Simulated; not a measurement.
## Electronic structure of C$_{9}$H$_{5}$ClO$_{3}$W (triplet) in real space

```xyz
19

W    -0.3178    0.0941   -0.7777
C     1.3784   -0.3725    1.3968
Cl    3.0430   -0.7921    1.1533
C     0.3659   -1.3727    1.1397
C    -0.9982   -1.0391    1.2086
C    -1.4102    0.3398    1.2504
C    -0.3892    1.3543    1.2427
C     0.9684    0.9969    1.1701
H     0.6603   -2.4209    1.0466
H    -1.7524   -1.8281    1.1539
H    -2.4649    0.6069    1.3391
H    -0.6741    2.4090    1.2152
H     1.7288    1.7789    1.1019
C     1.3956   -0.3327   -1.7786
O     2.3388   -0.5670   -2.4008
C    -0.4488    1.6672   -1.9955
O    -0.5314    2.6005   -2.6786
C    -1.1861   -1.1835   -2.0389
O    -1.7061   -1.9390   -2.7483
```

Geometry: r2SCAN-D4/def2-SVP; core potentials replace the inner electrons of W.

The calculation used an electronic-structure code, UKS PBE0-D4/def2-TZVP.

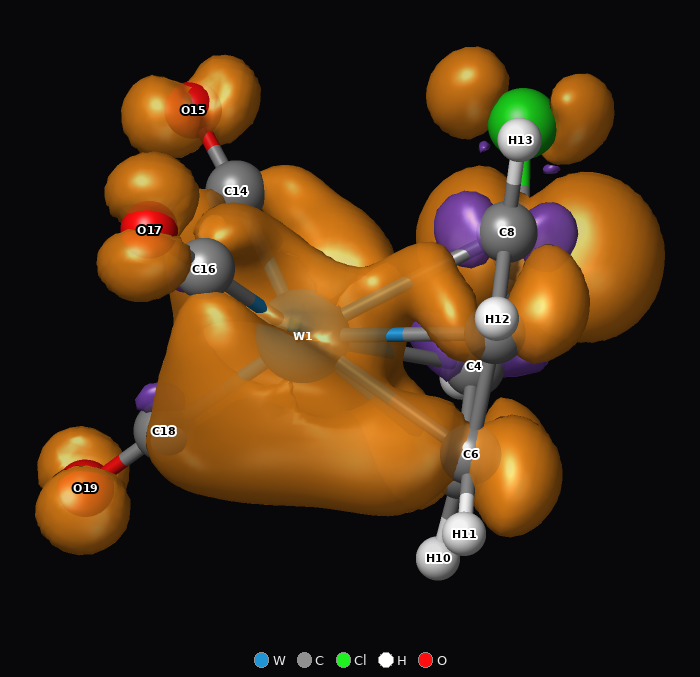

Figure 1. Isosurfaces of the spin density (α minus β) at +0.02 (orange) and −0.02 e/Å³ (purple), seen at a tilt.

Q: Where is the unpaired spin?

A: The unpaired spin (2 electrons) lies mostly on W1 (about 0.7), C2 (about 0.4), C6 (about 0.1), C16 (about 0.1), C18 (about 0.1), Cl3 (about 0.1) and C5 (about 0.1), in electrons by Hirshfeld's partition.

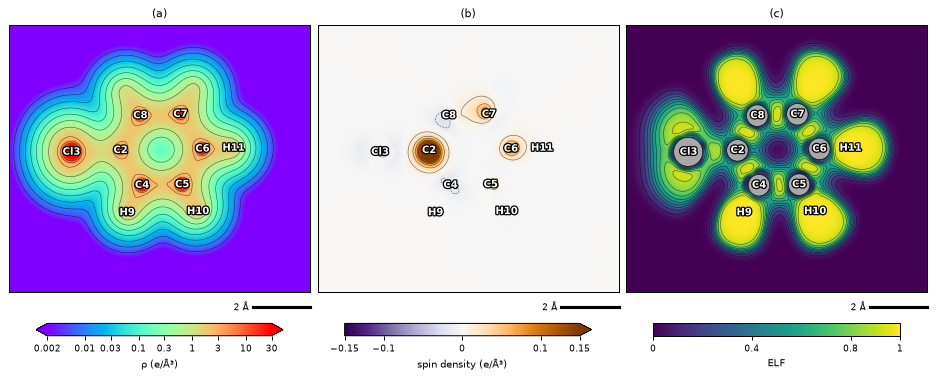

Figure 2. (a) electron density; (b) spin density (α minus β); (c) ELF on the plane of atoms C4, C5 and H10. Grey discs cover the atomic cores in the ELF map.

Q: What does the map show?

A: The plane passes through C, Cl and H nuclei.
C–C (1.41 Å): the density is about 2 e/Å³ at the midpoint; the ELF peaks at about 0.95 between the atoms; a covalent bond.
C–Cl (1.73 Å): ρ is about 1.5 e/Å³ halfway; the ELF peaks at about 0.90 between the atoms: a shared electron pair.
C–H (1.09 Å): ρ is about 2 e/Å³ halfway; the ELF climbs to about 1 towards the hydrogen, as it does in any bond to H: an ordinary covalent bond to hydrogen.
C–C (1.45 Å): ρ at the midpoint is about 1.9 e/Å³; the ELF peaks at about 0.95 between the atoms: a covalent bond.
The ELF also peaks beside Cl3, away from the bonds: non-bonding electrons, paired or unpaired.

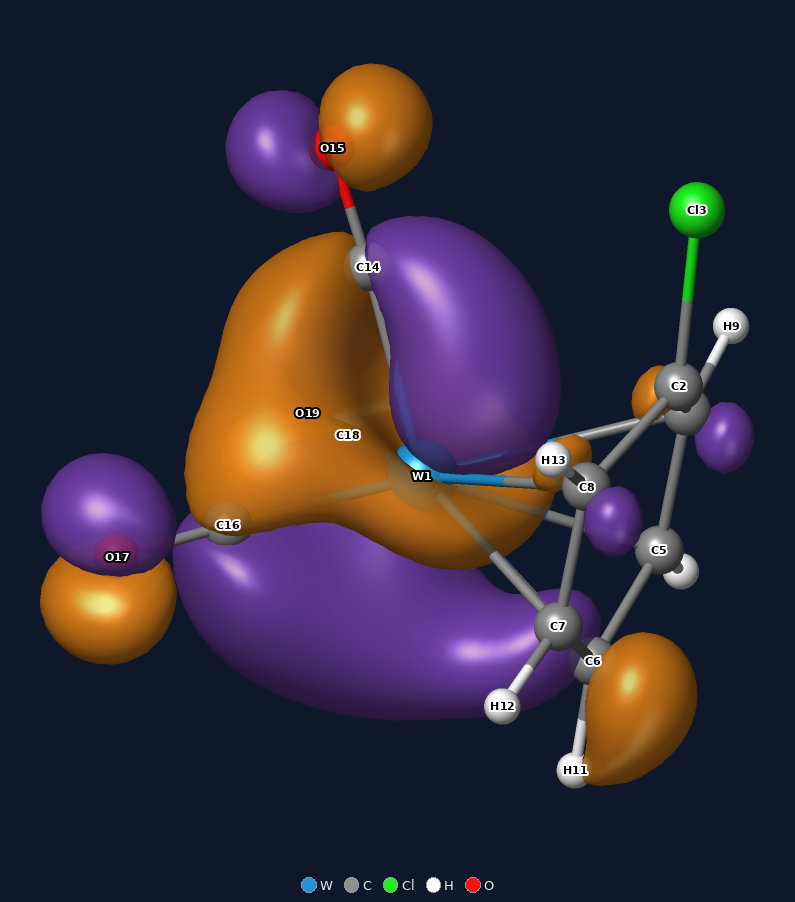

Figure 3. The LUMO (β) at ±0.08 Å⁻³ᐟ² (orange and purple are the two phases), seen at a tilt.

Q: Describe this orbital and give its energy.

A: It lies mainly on W1 (about 40 %), C16 (about 10 %), C18 (about 10 %), C14 (about 10 %), O17 (about 5 %) and O19 (about 5 %). Its energy is −3.91 eV.

Time and hardware: the PBE0-D4/def2-TZVP single point behind this (19 atoms in its input) took 14 s of wall time on one NVIDIA H100 GPU, with 2 threads of AMD EPYC 7R13. Launch command: `dft run in.yaml --threads 2 --pin off --events-out ev --progress --plain --max-ram 32768MiB --backend cuda --devices 0, --max-vram 18GiB`. The host and GPU were shared, so the time is rough. The program was a development build.
